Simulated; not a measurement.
# BClFH3NO: the cost of one run

Program: an electronic-structure code. Level of theory: UKS PBE-D4/def2-SVP. These are calculated values, not measurements.

## (1) The system as given

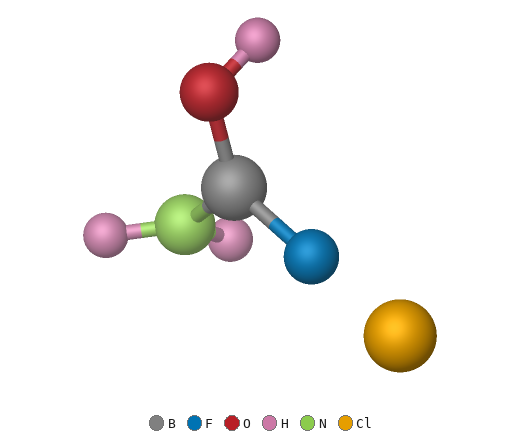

The starting structure, seen from a free direction (boron grey, fluorine blue, oxygen red, hydrogen pink, nitrogen green, chlorine amber).

As a file:

```xyz
8

B     0.0000    0.0000    0.0000
F     0.0000    0.0000    1.5700
O     1.2211    0.0000   -0.7050
H     1.5209   -0.9519   -0.8599
N    -1.3423    0.0000   -0.7750
H    -2.0112   -0.8164   -0.6764
H    -1.5914    0.8164   -1.4036
Cl    0.0000    0.0000    3.3700
```

## (2) Pulling towards end A

Springs on the bonds that form and break draw the guess towards this end; the thresholds are loose.

Input file input.yaml:

```yaml
crystal:
  periodic: [false, false, false]
  atoms:
    - { symbol: B, position_ang: [0.0, 0.0, 0.0] }
    - { symbol: F, position_ang: [0.0, 0.0, 1.57] }
    - { symbol: O, position_ang: [1.2211, 0.0, -0.705] }
    - { symbol: H, position_ang: [1.5209, -0.9519, -0.8599] }
    - { symbol: "N", position_ang: [-1.3423, 0.0, -0.775] }
    - { symbol: H, position_ang: [-2.0112, -0.8164, -0.6764] }
    - { symbol: H, position_ang: [-1.5914, 0.8164, -1.4036] }
    - { symbol: Cl, position_ang: [0.0, 0.0, 3.37] }
magnetization:
  spin_polarized: true
  initial_magnetization: 1
basis:
  gaussian: { orbitals: def2-SVP }
hamiltonian:
  xc: pbe
  dispersion: d4
relax:
  f_tol: 0.15
  max_steps: 25
  restrain:
    - { distance: [1, 7], at: 2.7, k: 30.0 }
    - { distance: [0, 1], at: 1.32, k: 30.0 }
```

Command:

```bash
dft run input.yaml --threads 4 --pin off --max-ram 5120MiB --backend cpu --events-out ev --progress --plain --runs-dir out
```

**Question.** How long does this run take on 4 threads of Arm Neoverse V1, shared host, and how much memory does it need?

About 40 s, with a peak of 0.2 GiB.
